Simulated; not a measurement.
# Transmission past a defect: (4,1) C nanotube, vacancy of one C

Wanted: the relaxed defect and the transmission past it, beside the channels of the perfect wire.

Method: DFT PBE, plane waves, PAW; relaxation of a wire's period, in the first sound run; inputs show where later runs differ.

### Step 1. Starting point

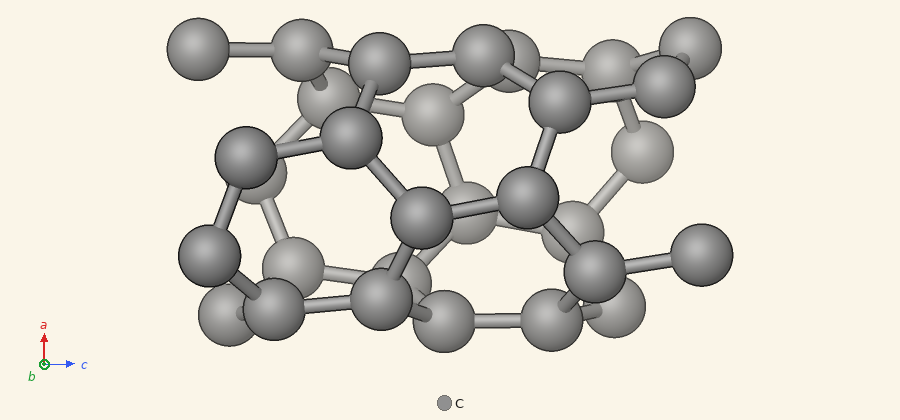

Start, viewed from the side, with the c axis across the page; carbon grey. Some periodic images of atoms are drawn too.

The cell holds 28 atoms: 28 C. Its edges and angles: a = 10.388 Å, b = 10.378 Å, c = 6.507 Å, α = 90.0°, β = 90.0°, γ = 90.0°. Vacuum lies along a and b. The structure's axis is c.

### Step 2. The relaxed wire

Band widths follow the bond lengths, so the wire is relaxed first. The atoms and the third cell vector are free; the box across stays fixed as vacuum. A Fermi-Dirac smearing is set since the result may be a metal. The pressure printed is a third of the stress's trace over the whole box, vacuum included; only the stress along the axis is relaxed.

Contents of input.yaml:

```yaml
crystal:
  lattice:
    - [10.388, 0.0, 0.0]
    - [0.0, 10.378, 0.0]
    - [0.0, 0.0, 6.5072574868]
  atoms:
    - { symbol: C, position: [0.41364168, 0.64967209, 0.0] }
    - { symbol: C, position: [0.672664525, 0.499981081, 0.0] }
    - { symbol: C, position: [0.334972504, 0.449033153, 0.071428571] }
    - { symbol: C, position: [0.538407965, 0.668495702, 0.071428571] }
    - { symbol: C, position: [0.344401615, 0.574977143, 0.142857143] }
    - { symbol: C, position: [0.512887162, 0.327616111, 0.142857143] }
    - { symbol: C, position: [0.392317227, 0.364842847, 0.214285714] }
    - { symbol: C, position: [0.670735811, 0.47421938, 0.214285714] }
    - { symbol: C, position: [0.563070409, 0.660881015, 0.285714286] }
    - { symbol: C, position: [0.60764803, 0.364842847, 0.285714286] }
    - { symbol: C, position: [0.35730615, 0.597349989, 0.357142857] }
    - { symbol: C, position: [0.655563641, 0.574977143, 0.357142857] }
    - { symbol: C, position: [0.373397841, 0.382414387, 0.428571429] }
    - { symbol: C, position: [0.461557291, 0.668495702, 0.428571429] }
    - { symbol: C, position: [0.327300732, 0.499981081, 0.5] }
    - { symbol: C, position: [0.586323576, 0.350290072, 0.5] }
    - { symbol: C, position: [0.461557291, 0.33146646, 0.571428571] }
    - { symbol: C, position: [0.664992753, 0.550929008, 0.571428571] }
    - { symbol: C, position: [0.487078094, 0.672346051, 0.642857143] }
    - { symbol: C, position: [0.655563641, 0.424985019, 0.642857143] }
    - { symbol: C, position: [0.329229446, 0.525742782, 0.714285714] }
    - { symbol: C, position: [0.60764803, 0.635119315, 0.714285714] }
    - { symbol: C, position: [0.392317227, 0.635119315, 0.785714286] }
    - { symbol: C, position: [0.436894847, 0.339081146, 0.785714286] }
    - { symbol: C, position: [0.344401615, 0.424985019, 0.857142857] }
    - { symbol: C, position: [0.642659107, 0.402612173, 0.857142857] }
    - { symbol: C, position: [0.538407965, 0.33146646, 0.928571429] }
    - { symbol: C, position: [0.626567416, 0.617547775, 0.928571429] }
kpoints:
  mp_grid: { grid: [1, 1, 13] }
scf:
  occupations: { method: fermi_dirac, width: 0.05 }
hamiltonian:
  xc: pbe
relax:
  cell: { fix: [a, b, alpha, beta, gamma] }
  max_steps: 60
```

Launch:

```bash
> dft run input.yaml --threads 4 --pin off --max-ram 16384MiB --backend cpu --events-out ev --progress --plain --runs-dir out
```

Numbers of over 12 decimals in the logs are rounded to 6 here.

The log of the run:

```text
Engine: dft, aarch64-unknown-linux-gnu
Pseudopotentials: kind: paw
Pseudopotential: C, paw, valence charge 4, recommended cutoff 420 eV (normal), C.paw
Functional definition: PBE
  parameter kappa = 0.804
  parameter beta = 0.066725
  exchange = pbe_x(kappa = kappa, mu = beta*pi^2/3)
  correlation = pbe_c(beta = beta)
Crystal: 28 atoms, lattice volume = 701.526 Å³
Basis set: ecut = 420 eV, 13761 PW (Γ), exchange–correlation on 144×144×90 points (8 copies of the dense FFT grid, shifted against one another)
Bands: 84, of which v1, the nominal top of the filled ones, is band 56 counted from 1 (55 counted from 0)
Symmetry: 2 space group operations
Space group: P21 (ITA 4), of the structure as read, at distance tolerance 8.9e-5 Å
k-points: 7 of 13 (time reversal used)
Non-local potential: C, projectors of the file, l = 0: 2, l = 1: 2, l = 2: 1
PAW form: soft (Blöchl's): semilocal exchange-correlation on the pseudo side does not see the compensation charge
PAW one-centre angular grid: C, 110 points (default); XC on 64 Gauss nodes
Initial density: superposition of atomic densities (neutral atoms: chi_scale 0, normalization atom), corrected by the library's trained network
Initial wavefunctions: pseudopotential atomic-orbital guess
Functional: x = pbe(κ = 0.804, μ = 0.219515), c = pbe(β = 0.066725)
SCF iter   1: F=—  HF=-7007.828161 eV  |F-HF|=—  |Δ(HF+E_count)|=         —  Δρ=6.77e-3  dr2=1.71e-1  ethr=1.77e-3  ⟨swp⟩=12.4  Hψ=3886  notcnv=0  defer=82
preconditioner: auto → LDOS  [metal: Δε(μ)=0.085 eV  Ē_g=14.029 eV  σ=0.050 eV  W_gap=0.40  n_scr=88 (ndim 8)  ℏωp=14.8 eV  f_vac=0.627  D(μ)=3.50/eV (n_scr^D=8)  β→1.0]
SCF iter   2: F=—  HF=-7007.848689 eV  |F-HF|=—  |Δ(HF+E_count)|=   2.05e-2  Δρ=1.70e-3  dr2=2.65e-2  ethr=1.52e-4  ⟨swp⟩=2.7  Hψ=1152  notcnv=0  defer=133
SCF iter   3: F=—  HF=-7007.843088 eV  |F-HF|=—  |Δ(HF+E_count)|=   5.60e-3  Δρ=5.69e-4  dr2=6.06e-3  ethr=2.36e-5  ⟨swp⟩=2.4  Hψ=979  notcnv=0  defer=133
SCF iter   4: F=—  HF=-7007.841482 eV  |F-HF|=—  |Δ(HF+E_count)|=   1.61e-3  Δρ=1.04e-4  dr2=7.57e-5  ethr=5.41e-6  ⟨swp⟩=2.0  Hψ=754  notcnv=0  defer=133
SCF iter   5: F=—  HF=-7007.841668 eV  |F-HF|=—  |Δ(HF+E_count)|=   1.87e-4  Δρ=2.55e-5  dr2=6.74e-6  ethr=6.76e-8  ⟨swp⟩=2.0  Hψ=889  notcnv=0  defer=133
SCF iter   6: F=-7007.841671 eV  HF=-7007.841671 eV  |F-HF|=9.74e-8  |Δ(HF+E_count)|=   2.51e-6  Δρ=3.45e-6  dr2=5.62e-8  ethr=8.93e-11  ⟨swp⟩=4.0  Hψ=2515  notcnv=0
SCF 1 converged in 6 iterations: F = -7007.841671 eV  dr2 = 5.62e-8
  greatest PAW one-centre occupation: 0.681 electrons in one spin orbital (limit 2), on the C atom at site 14 (counted from 0), in its partial waves of l = 0
relax step   1: F+E_penalty+E_count = -7007.84167107 eV  Δ(F+E_penalty+E_count) = +0.000e0 eV  max|allowed force component| = 1.569e0 eV/Å  Δτ_max = 0.0000 Å  P = +6.932 GPa  Ω = 701.526 Å³  fix = [a, b, alpha, beta, gamma]  reactions: a +8.985, b +8.985 GPa; gamma +0.000 GPa/rad  (6 SCF iters, dr2 threshold 1.00e-7 eV, accepted)
Crystal: 28 atoms, lattice volume = 700.338 Å³
Basis set: ecut = 420 eV, 13753 PW (Γ), exchange–correlation on 144×144×90 points (8 copies of the dense FFT grid, shifted against one another)
Initial density: handed on by an earlier stage of this run
Initial wavefunctions: those handed on with the density
iter 1 solved again at ethr=1.11e-3 eV; its pass at ethr=3.10e-3 eV (dr2=1.24e0 eV) is discarded
SCF iter   1: F=—  HF=-7009.844860 eV  |F-HF|=—  |Δ(HF+E_count)|=         —  Δρ=1.36e-2  dr2=1.18e0  ethr=1.11e-3  ⟨swp⟩=3.9  Hψ=2621  notcnv=0
preconditioner: auto → LDOS  [metal: Δε(μ)=0.175 eV  Ē_g=13.543 eV  σ=0.050 eV  W_gap=0.47  n_scr=88 (ndim 8)  ℏωp=14.8 eV  f_vac=0.612  D(μ)=4.25/eV (n_scr^D=10)  β→1.0]
SCF iter   2: F=—  HF=-7009.820127 eV  |F-HF|=—  |Δ(HF+E_count)|=   2.47e-2  Δρ=8.10e-3  dr2=1.06e0  ethr=1.06e-3  ⟨swp⟩=5.3  Hψ=1661  notcnv=0  defer=10
SCF iter   3: F=—  HF=-7009.501417 eV  |F-HF|=—  |Δ(HF+E_count)|=   3.19e-1  Δρ=8.60e-4  dr2=2.18e-3  ethr=9.44e-4  ⟨swp⟩=2.7  Hψ=1013  notcnv=0  defer=104
SCF iter   4: F=—  HF=-7009.501549 eV  |F-HF|=—  |Δ(HF+E_count)|=   1.32e-4  Δρ=1.11e-4  dr2=4.98e-5  ethr=1.94e-6  ⟨swp⟩=2.9  Hψ=992  notcnv=0  defer=123
SCF iter   5: F=-7009.501590 eV  HF=-7009.501588 eV  |F-HF|=1.86e-6  |Δ(HF+E_count)|=   3.94e-5  Δρ=1.86e-5  dr2=1.42e-6  ethr=2.50e-9  ⟨swp⟩=5.1  Hψ=2171  notcnv=0
SCF 2 converged in 5 iterations: F = -7009.501590 eV  dr2 = 1.42e-6
  greatest PAW one-centre occupation: 0.671 electrons in one spin orbital (limit 2), on the C atom at site 14 (counted from 0), in its partial waves of l = 0
relax step   2: F+E_penalty+E_count = -7009.50159026 eV  Δ(F+E_penalty+E_count) = -1.660e0 eV  max|allowed force component| = 8.832e-1 eV/Å  Δτ_max = 0.0570 Å  P = +2.427 GPa  Ω = 700.338 Å³  energy of the carried Pulay correction = +1.398e-3 eV  fix = [a, b, alpha, beta, gamma]  reactions: a +3.225, b +3.226 GPa; gamma +0.000 GPa/rad  (5 SCF iters, dr2 threshold 2.80e-6 eV, accepted)
Crystal: 28 atoms, lattice volume = 700.767 Å³
iter 1 solved again at ethr=2.90e-4 eV; its pass at ethr=3.10e-3 eV (dr2=3.25e-1 eV) is discarded
SCF iter   1: F=—  HF=-7009.916381 eV  |F-HF|=—  |Δ(HF+E_count)|=         —  Δρ=6.98e-3  dr2=3.16e-1  ethr=2.90e-4  ⟨swp⟩=5.1  Hψ=2609  notcnv=0  defer=2
preconditioner: auto → LDOS  [insulator: Δε(μ)=0.134 eV  Ē_g=13.473 eV  σ=0.050 eV  W_gap=0.58  n_scr=88 (ndim 8)  ℏωp=14.8 eV  f_vac=0.608  D(μ)=3.11/eV (n_scr^D=8)  ε∞_Penn≈2.2  β→1.0]
SCF iter   2: F=—  HF=-7009.923502 eV  |F-HF|=—  |Δ(HF+E_count)|=   7.12e-3  Δρ=4.34e-3  dr2=3.36e-1  ethr=2.82e-4  ⟨swp⟩=5.4  Hψ=1667  notcnv=0  defer=20
SCF iter   3: F=—  HF=-7009.820964 eV  |F-HF|=—  |Δ(HF+E_count)|=   1.03e-1  Δρ=4.90e-4  dr2=9.68e-4  ethr=2.82e-4  ⟨swp⟩=3.4  Hψ=1142  notcnv=0  defer=40
SCF iter   4: F=—  HF=-7009.820922 eV  |F-HF|=—  |Δ(HF+E_count)|=   4.20e-5  Δρ=7.37e-5  dr2=2.15e-5  ethr=8.64e-7  ⟨swp⟩=2.3  Hψ=1078  notcnv=0  defer=48
SCF iter   5: F=-7009.820932 eV  HF=-7009.820932 eV  |F-HF|=7.39e-7  |Δ(HF+E_count)|=   9.50e-6  Δρ=1.24e-5  dr2=5.66e-7  ethr=2.50e-9  ⟨swp⟩=5.0  Hψ=2106  notcnv=0
SCF 3 converged in 5 iterations: F = -7009.820932 eV  dr2 = 5.66e-7
  greatest PAW one-centre occupation: 0.667 electrons in one spin orbital (limit 2), on the C atom at site 14 (counted from 0), in its partial waves of l = 0
relax step   3: F+E_penalty+E_count = -7009.82093231 eV  Δ(F+E_penalty+E_count) = -3.193e-1 eV  max|allowed force component| = 3.197e-1 eV/Å  Δτ_max = 0.0284 Å  P = +0.260 GPa  Ω = 700.767 Å³  energy of the carried Pulay correction = +8.925e-4 eV  fix = [a, b, alpha, beta, gamma]  reactions: a +0.453, b +0.453 GPa; gamma -0.000 GPa/rad  (5 SCF iters, dr2 threshold 2.80e-6 eV, accepted)
[...]
relax step   4: F+E_penalty+E_count = -7009.84309535 eV  Δ(F+E_penalty+E_count) = -2.216e-2 eV  max|allowed force component| = 6.009e-2 eV/Å  Δτ_max = 0.0056 Å  P = +0.041 GPa  Ω = 700.994 Å³  energy of the carried Pulay correction = +6.251e-4 eV  fix = [a, b, alpha, beta, gamma]  reactions: a +0.039, b +0.040 GPa; gamma +0.000 GPa/rad  (5 SCF iters, dr2 threshold 2.80e-6 eV, accepted)
[...]
relax step   5: F+E_penalty+E_count = -7009.84401183 eV  Δ(F+E_penalty+E_count) = -9.165e-4 eV  max|allowed force component| = 2.262e-3 eV/Å  Δτ_max = 0.0013 Å  P = -0.012 GPa  Ω = 700.833 Å³  energy of the carried Pulay correction = +8.147e-4 eV  fix = [a, b, alpha, beta, gamma]  reactions: a -0.026, b -0.026 GPa; gamma +0.000 GPa/rad  (4 SCF iters, dr2 threshold 2.26e-7 eV, accepted)
Initial wavefunctions: pseudopotential atomic-orbital guess (no wavefunctions were taken with the density)
iter 1 solved again at ethr=4.86e-7 eV; its pass at ethr=3.10e-3 eV (dr2=5.44e-4 eV) is discarded
SCF iter   1: F=—  HF=-7009.842831 eV  |F-HF|=—  |Δ(HF+E_count)|=         —  Δρ=6.00e-6  dr2=4.82e-8  ethr=4.86e-7  ⟨swp⟩=14.3  Hψ=7128  notcnv=0  defer=12
eigensolver tolerance schedule: the retry pair's looser diagonalisation over-reported the residual by 11284.56 of it (diagonalisation noise at an unbounded share of the residual, at the tolerance the schedule requests for it); recorded, not acted on — ethr = c·dr2/N_el stays at c = 1.0e-1
preconditioner: auto → LDOS  [insulator: Δε(μ)=0.177 eV  Ē_g=13.534 eV  σ=0.050 eV  W_gap=0.71  n_scr=88 (ndim 8)  ℏωp=14.8 eV  f_vac=0.608  D(μ)=2.53/eV (n_scr^D=4)  ε∞_Penn≈2.2  β→1.0]
SCF iter   2: F=—  HF=-7009.843071 eV  |F-HF|=—  |Δ(HF+E_count)|=   2.40e-4  Δρ=1.53e-6  dr2=6.65e-9  ethr=4.31e-11  ⟨swp⟩=4.4  Hψ=1784  notcnv=0  defer=8
SCF iter   3: F=—  HF=-7009.843071 eV  |F-HF|=—  |Δ(HF+E_count)|=   2.70e-9  Δρ=2.87e-7  dr2=6.38e-10  ethr=5.94e-12  ⟨swp⟩=2.0  Hψ=839  notcnv=0  defer=8
SCF iter   4: F=—  HF=-7009.843071 eV  |F-HF|=—  |Δ(HF+E_count)|=  1.25e-10  Δρ=1.23e-7  dr2=2.87e-10  ethr=1.00e-12  ⟨swp⟩=5.0  Hψ=2034  notcnv=0
SCF iter   5: F=-7009.843071 eV  HF=-7009.843071 eV  |F-HF|=2.00e-11  |Δ(HF+E_count)|=  7.28e-11  Δρ=4.45e-8  dr2=1.96e-11  ethr=1.00e-12  ⟨swp⟩=4.0  Hψ=1672  notcnv=0
SCF 6 converged in 5 iterations: F = -7009.843071 eV  dr2 = 1.96e-11
relax step   6: F+E_penalty+E_count = -7009.84307118 eV  Δ(F+E_penalty+E_count) = +9.406e-4 eV  max|allowed force component| = 2.307e-3 eV/Å  Δτ_max = 0.0000 Å  P = -0.008 GPa  Ω = 700.833 Å³  fix = [a, b, alpha, beta, gamma]  reactions: a -0.015, b -0.016 GPa; gamma +0.001 GPa/rad  stress off target by 7.73e-3 GPa on what of the cell is left free  SCF on the basis re-selected at this cell (its energy is not comparable with the rows above)  (5 SCF iters)
basis re-selected at this cell: Δ(F+E_penalty+E_count) = +9.406e-4 eV, ΔP = +0.004 GPa vs the last step (what re-selecting the basis moved, of the pressure what is left beyond the Pulay correction that the steps carried, after the strain that the cell walked since its last selection, with what the two solves' SCF thresholds leave and, on support functions, any second-order correction that the steps lacked; it is no m [...]
SCF converged after 5 iterations
Free energy (F): -7009.843071 eV
Harris-Foulkes:  -7009.843071 eV  (|F-HF|=2.00e-11)
Internal energy: -7009.818897 eV  (E = F + TS)
E sigma→0 (E₀):  -7009.830984 eV
Entropy (-TS):   -0.024175 eV (-0.863 meV/atom)
Fermi energy:    -0.787555 eV
--- Per-component energies (eV) ---
  E_band       = -1067.250314
  E_kinetic    = 2529.716199
  E_local      = -22890.271179  (includes V_loc(G=0)·N_el)
  E_nonlocal   = 761.439335
  E_hartree    = 10186.674221
  E_xc         = -1336.528699
  E_vxc        = -1654.359112  (∫ρ·V_xc dr)
  E_paw        = -2778.934278  (= ΣΔE_a)
  E_vpaw       = -187.123786  (= ΣTr[D̂ρ^β])
  E_aug_tail   = 0.000203  (compensation charges beyond the density's cutoff)
  E_ewald      = 6518.085302
  E_smearing   = -0.024175  (= −TS)
  E_closure    = -0.000000  (closes the sum)
  Σ components = -7009.843071   (vs F -7009.843071, Δ=0.00e0)
--- Forces (eV/Å), atoms counted from 1 ---
  atom   1  C     -0.00028348    -0.00075481    -0.00228894
  atom   2  C     -0.00053529    -0.00013373     0.00199046
  atom   3  C      0.00054957     0.00010136    -0.00214575
  atom   4  C      0.00023478    -0.00042160     0.00217504
  atom   5  C      0.00049128     0.00004874     0.00211323
  atom   6  C      0.00003730     0.00049551    -0.00196817
  atom   7  C      0.00014946     0.00040495     0.00221292
  atom   8  C     -0.00052655     0.00002843    -0.00190172
  atom   9  C     -0.00002768    -0.00047475    -0.00197868
  atom  10  C     -0.00026378     0.00044662     0.00223204
  atom  11  C      0.00029538    -0.00037606    -0.00230697
  atom  12  C     -0.00055033    -0.00031579     0.00202958
  atom  13  C      0.00042706     0.00021598    -0.00219570
  atom  14  C      0.00016039    -0.00049703     0.00203289
  atom  15  C      0.00053529     0.00013373     0.00199046
  atom  16  C      0.00028348     0.00075481    -0.00228894
  atom  17  C     -0.00023478     0.00042160     0.00217504
  atom  18  C     -0.00054957    -0.00010136    -0.00214575
  atom  19  C     -0.00003730    -0.00049551    -0.00196817
  atom  20  C     -0.00049128    -0.00004874     0.00211323
  atom  21  C      0.00052655    -0.00002843    -0.00190172
  atom  22  C     -0.00014946    -0.00040495     0.00221292
  atom  23  C      0.00026378    -0.00044662     0.00223204
  atom  24  C      0.00002768     0.00047475    -0.00197868
  atom  25  C      0.00055033     0.00031579     0.00202958
  atom  26  C     -0.00029538     0.00037606    -0.00230697
  atom  27  C     -0.00016039     0.00049703     0.00203289
  atom  28  C     -0.00042706    -0.00021598    -0.00219570
  max |Σ_I F_I| component: 4.65e-7 eV/Å
--- Stress (GPa, compression-positive) ---
       -0.015331      -0.000627       0.000000
       -0.000627      -0.015528       0.000000
        0.000000       0.000000       0.007726
  P = ⅓ Tr σ = -0.0077 GPa (-0.077 kbar)
--- Relaxed structure (5 steps of the walk, 5 accepted, 1 SCFs on fresh bases) ---
  F+E_penalty+E_count = -7009.84307118 eV   max|allowed force component| = 2.307e-3 eV/Å   (the final SCF, on the basis selected at the relaxed cell)
  cell:  # Å, volume = 700.8331 Å³
    - [10.388, 0, 0.0]
    - [0, 10.378, 0.0]
    - [0.0, 0.0, 6.500832]
  atoms:
    - { symbol: C, position: [0.409340, 0.657144, -0.00123896] }
    - { symbol: C, position: [0.681277, 0.499981, 0.00123243] }
    - { symbol: C, position: [0.326739, 0.446494, 0.070193] }
    - { symbol: C, position: [0.540329, 0.676905, 0.072663] }
    - { symbol: C, position: [0.336642, 0.578721, 0.144095] }
    - { symbol: C, position: [0.513525, 0.319015, 0.141624] }
    - { symbol: C, position: [0.386946, 0.358100, 0.215528] }
    - { symbol: C, position: [0.679249, 0.472923, 0.213053] }
    - { symbol: C, position: [0.566235, 0.668905, 0.284477] }
    - { symbol: C, position: [0.613025, 0.358103, 0.286957] }
    - { symbol: C, position: [0.350197, 0.602222, 0.355901] }
    - { symbol: C, position: [0.663323, 0.578729, 0.358382] }
    - { symbol: C, position: [0.367076, 0.376555, 0.427329] }
    - { symbol: C, position: [0.459634, 0.676902, 0.429805] }
    - { symbol: C, position: [0.318689, 0.499981, 0.501232] }
    - { symbol: C, position: [0.590626, 0.342818, 0.498761] }
    - { symbol: C, position: [0.459636, 0.323057, 0.572663] }
    - { symbol: C, position: [0.673226, 0.553468, 0.570193] }
    - { symbol: C, position: [0.486441, 0.680947, 0.641624] }
    - { symbol: C, position: [0.663323, 0.421241, 0.644095] }
    - { symbol: C, position: [0.320716, 0.527040, 0.713053] }
    - { symbol: C, position: [0.613019, 0.641862, 0.715528] }
    - { symbol: C, position: [0.386941, 0.641860, 0.786957] }
    - { symbol: C, position: [0.433730, 0.331057, 0.784477] }
    - { symbol: C, position: [0.336642, 0.421233, 0.858382] }
    - { symbol: C, position: [0.649768, 0.397740, 0.855901] }
    - { symbol: C, position: [0.540331, 0.323060, 0.929805] }
    - { symbol: C, position: [0.632889, 0.623407, 0.927329] }
```

It took 65 s on 4 threads of Arm Neoverse V1, shared host; peak memory 1.4 GiB.

Step by step:

```csv
step,energy less that of the first step (eV),largest force component (eV/Å),pressure (GPa),volume (Å³)
1,0.0000,1.5694,6.93,701.53
2,-1.6599,0.8832,2.43,700.34
3,-1.9793,0.3197,0.26,700.77
4,-2.0014,0.0601,0.04,700.99
5,-2.0023,0.0023,-0.01,700.83
6*,-2.0014,0.0023,-0.01,700.83
```

Relaxation steps marked * repeat the geometry before them on a plane-wave basis chosen anew for their cell, so energy and pressure can jump there.

The run keeps the 2 symmetry operations that it works with, so distortions that break them were not tested.

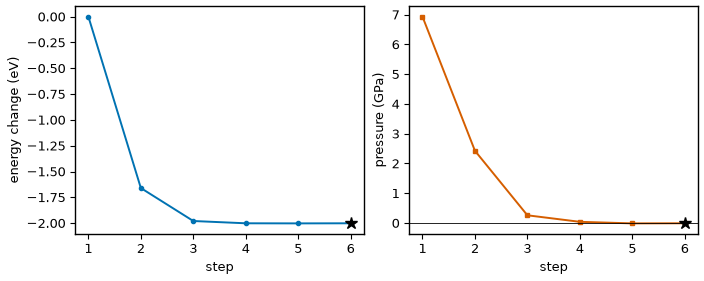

Energy and pressure along the relaxation. Stars mark steps on a basis chosen anew.

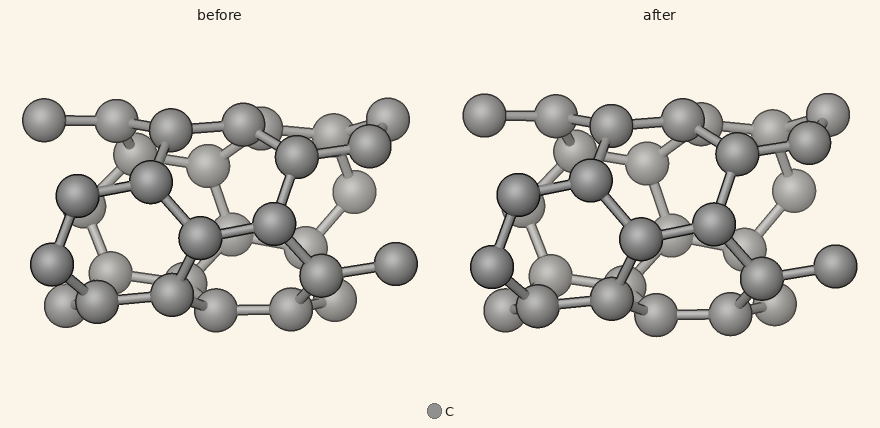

Before and after, at one scale.

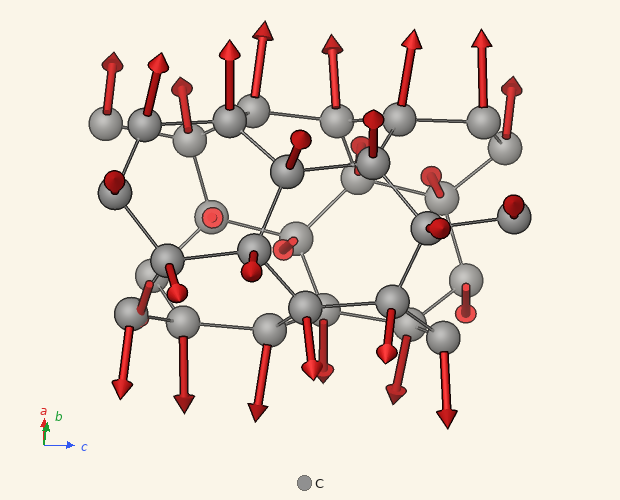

Displacements in the relaxation, exaggerated, measured against the changing cell; the longest in the cell stands for 0.09 Å. Some periodic images of atoms are drawn too.

```csv
cell as run,before,after,change
c (Å),6.507,6.501,-0.1 %
```

The atoms that moved most (Å, along periodic axes as changes of fractional coordinates times the final cell, across vacuum about the mean position):

```csv
atom,dx,dy,dz,length
C9,0.033,0.083,-0.008,0.090
C24,-0.033,-0.083,-0.008,0.090
C17,-0.020,-0.087,0.008,0.090
C4,0.020,0.087,0.008,0.090
C12,0.081,0.039,0.008,0.090
C25,-0.081,-0.039,0.008,0.090
C23,-0.056,0.070,0.008,0.090
C10,0.056,-0.070,0.008,0.090
```

This step gave:

* energy at zero smearing: -7009.8310 eV
* cell length along the wire: 6.501 Å

The cell's length comes to 6.501 Å with spin left out.

[end of part 1 of 5]

[Logs are printed without paths, hosts, clocks, repeated set-up lines and the standing remarks that a program may print on its own settings, such as how far it seeks lower states.]

[Hosts, paths, dates, database ids (printed as entryN), source tags and the programs' standing remarks are cut or masked in the printed files.]
